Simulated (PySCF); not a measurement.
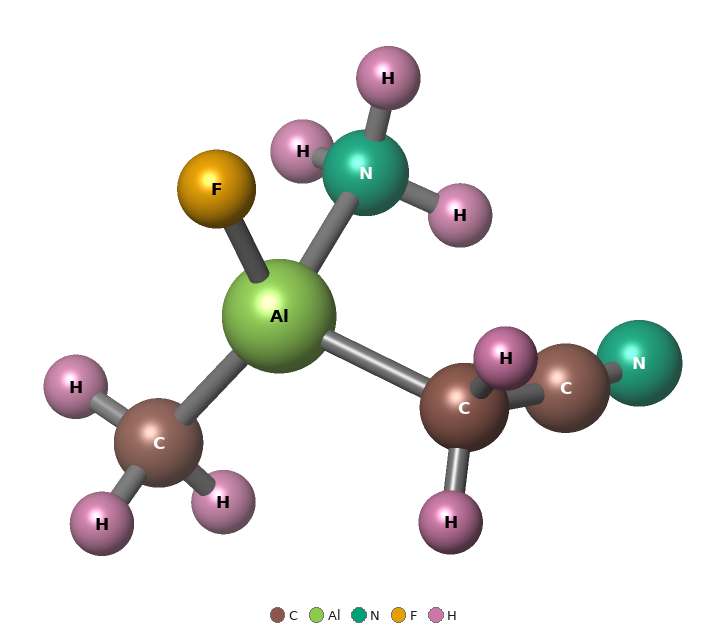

Every bond is drawn as one stick, whatever its order.

The geometry was computed by an optimisation with GFN2-xTB. No frequency run is at hand to confirm it as a minimum.

> Count the atoms of each element.

C₃H₈AlFN₂, 15 atoms: 3 carbon, 8 hydrogen, 1 aluminium, 1 fluorine and 2 nitrogen.

> Count the bonded pairs by element.

5 C–H, 3 N–H, 2 C–Al, 1 Al–N, 1 Al–F, 1 C–C, 1 C–N.

The parts below concern this one geometry. Atoms keep their numbers from picture to picture.

**Symmetry**

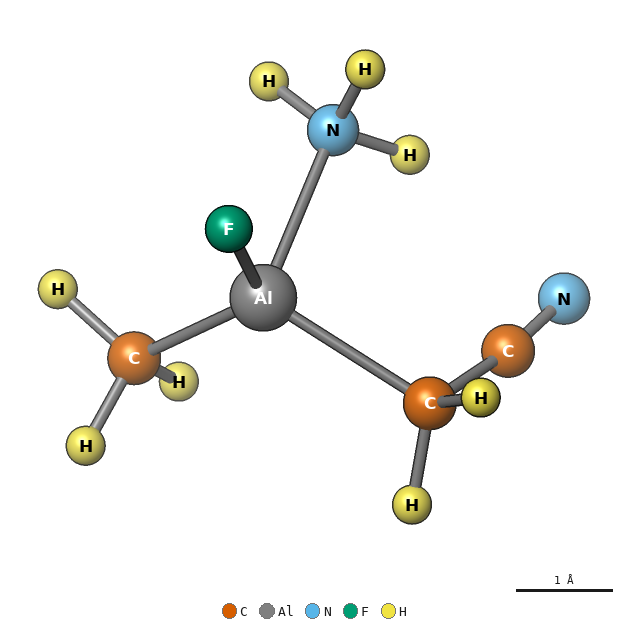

Depth is shown by fading: the farther an atom, the more it takes the colour of the background. No frequency run is at hand to confirm it as a minimum. Masses are those of the most abundant isotopes; constants are for the rigid equilibrium geometry.

> What kind of rotor is it, and what are its rotational constants in cm⁻¹?

An asymmetric top (C1): A = 0.0895, B = 0.0461, C = 0.0450 cm⁻¹. Ray's parameter κ is −0.95, close to the prolate limit.

**Spin–spin coupling**

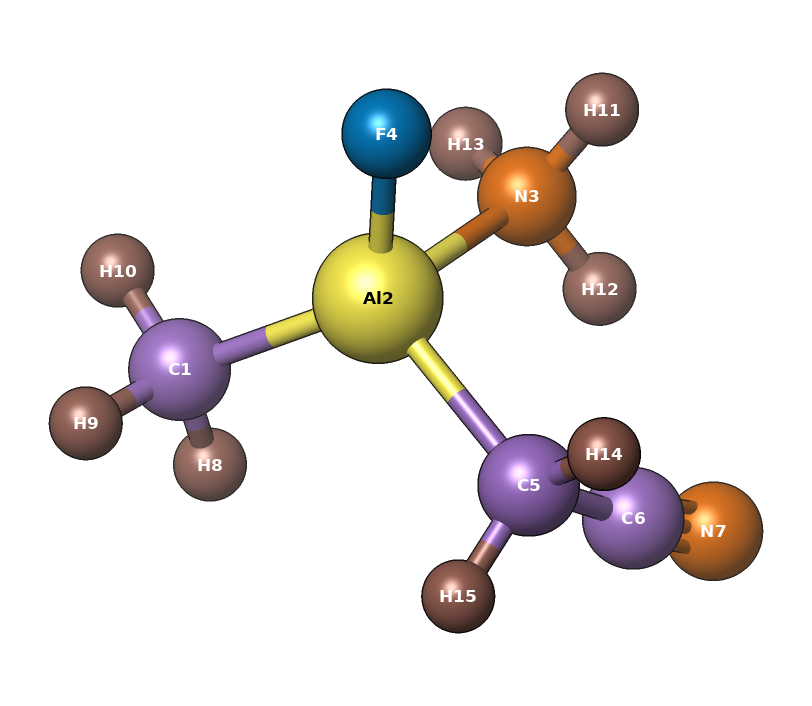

No frequency run is at hand to confirm it as a minimum. Method: B3LYP/pcJ-1 indirect spin-spin coupling, non-relativistic, gas phase (PySCF 2.14.0). Isotopes: 27Al, 13C, 19F, 1H, 15N.

Give the spin–spin coupling constants of these pairs, with the number of bonds between them: C1/F4, F4/H10, F4/C6, F4/H14, N7/H15.

| pair | bonds apart | J (Hz) |
| --- | --- | --- |
| C1, F4 | 2 | 9.4 |
| F4, H10 | 3 | −2.4 |
| F4, C6 | 3 | 2.0 |
| F4, H14 | 3 | −1.2 |
| N7, H15 | 3 | −1.8 |

Density functionals are unreliable for couplings to fluorine, so those rows may be far off.

**Dipole moment**

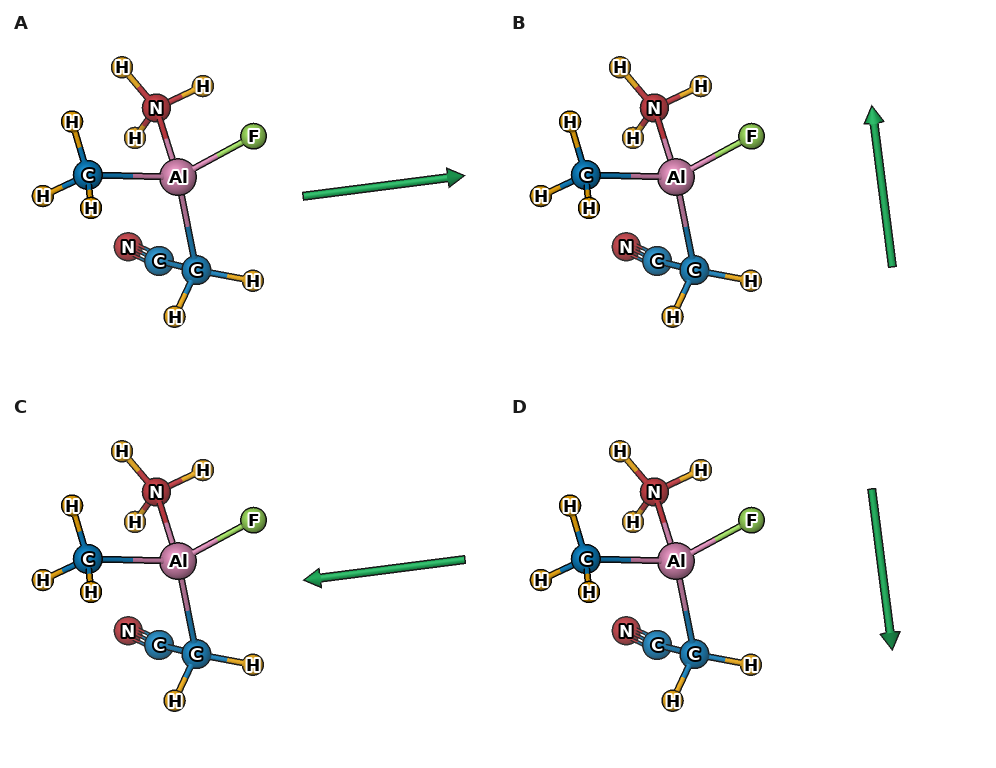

The same molecule four times, each with an arrow. No frequency run is at hand to confirm it as a minimum. Method: B3LYP/pcJ-1, gas phase (PySCF 2.14.0).

> Which arrow points along the dipole moment, from the negative to the positive end?

B. The dipole moment is 2.33 D.

**Quadrupole coupling**

No frequency run is at hand to confirm it as a minimum. Electric field gradients from the ground-state density, B3LYP/pcJ-1 (PySCF 2.14.0), non-relativistic apart from any core potentials.

Give the largest field-gradient component, the quadrupole coupling constant and the asymmetry for 27Al at Al2 (Q = 146.6 mb), 14N at N3 (Q = 20.44 mb), 14N at N7 (Q = 20.44 mb), 2H at H8 (Q = 2.86 mb), 2H at H9 (Q = 2.86 mb).

```tsv
atom	V_zz (a.u.)	e²qQ/h (MHz)	η
Al2	0.670	23.1	0.69
N3	−0.637	−3.06	0.18
N7	−0.839	−4.03	0.28
H8	0.306	0.206	0.03
H9	0.307	0.206	0.03
```

The geometry is semi-empirical. Around Al such bond lengths and angles can be off by a tenth of an ångström or more and by several degrees, and values that hang on the shape move with them.

The B3LYP/pcJ-1 indirect spin-spin coupling run behind this (15 atoms in its input) took 66 s (wall time) on one thread of Intel Xeon Platinum 8488C, with a peak memory of 1.1 GiB. The host was shared, so the time is rough.
